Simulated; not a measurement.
# Electron bands of AsP

A single layer of AsP with a rectangular cell, 2.4 Å from its lowest to its highest nuclei, a = 4.368 Å and b = 3.507 Å in the plane. These bands were computed with PBEsol and spin–orbit coupling (a plane-wave cutoff of 420 eV and 6 × 8 × 1 k-points). Dots are the computed points. Zero is the top of the valence band.

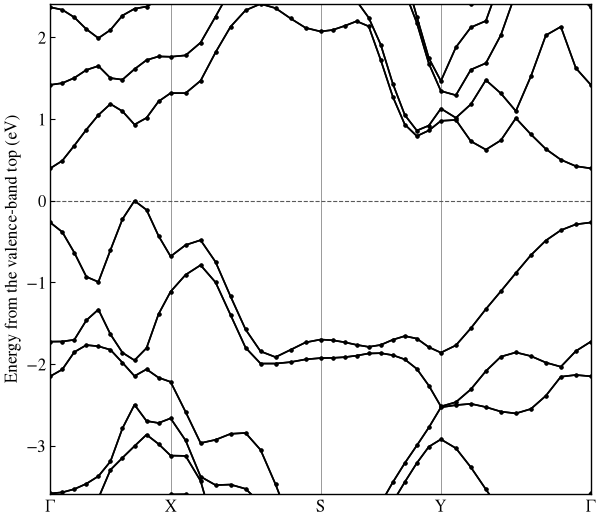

**Where on the path does the valence band peak?** Between X and Γ (about 30 % of the way from X).

**Where does the lowest empty state lie?** At Γ.

**Is the gap on this path direct, and how large is it?** Indirect, 0.40 eV; the smallest vertical gap is 0.66 eV.

Gaps from PBEsol tend to fall short of measured ones, often by a third or more.

Run time: 69 s on 4 threads of Arm Neoverse V1, shared host (SCF and bands, PBEsol, spin-orbit, AsP, 4 atoms, k-mesh 6×8×1, cutoff 420 eV).
